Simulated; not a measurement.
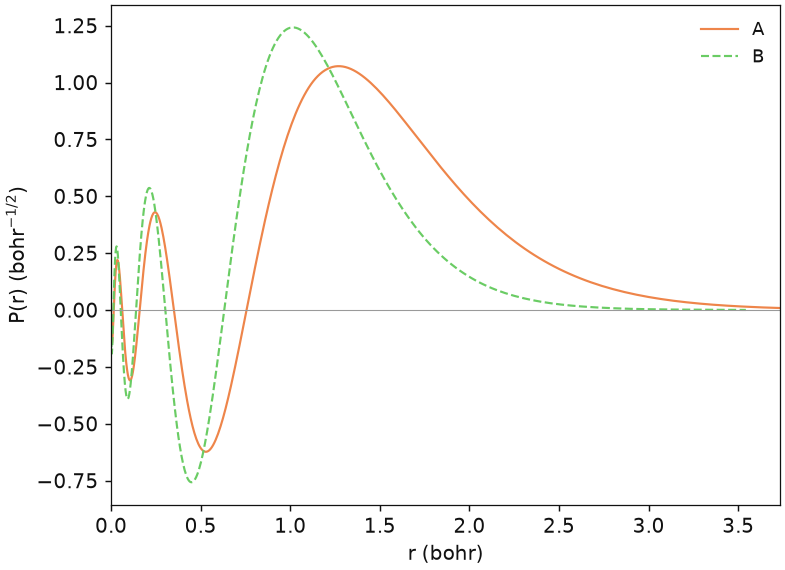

Two nuclei with the same 85 electrons, [Xe] 4f14 5d10 6s2 6p5, were computed: Md¹⁶⁺; Np⁸⁺. All numbers are computed, not measured: scalar-relativistic Kohn-Sham, r2SCAN, spin-unpolarised, spherical densities, finite nucleus (the in-house radial solver).

The plot shows P(r) = r R(r) of the 6s orbital in both runs (large components where relativistic).

Which curve belongs to which run?

Answer. A is Np⁸⁺ (⟨r⟩ = 1.33 bohr, eigenvalue −150.3 eV); B is Md¹⁶⁺ (⟨r⟩ = 1.03 bohr, eigenvalue −354.1 eV). The larger nuclear charge pulls the orbital in.

Two timed runs behind this took 0.14 s of wall time each, on one thread (processor not recorded).
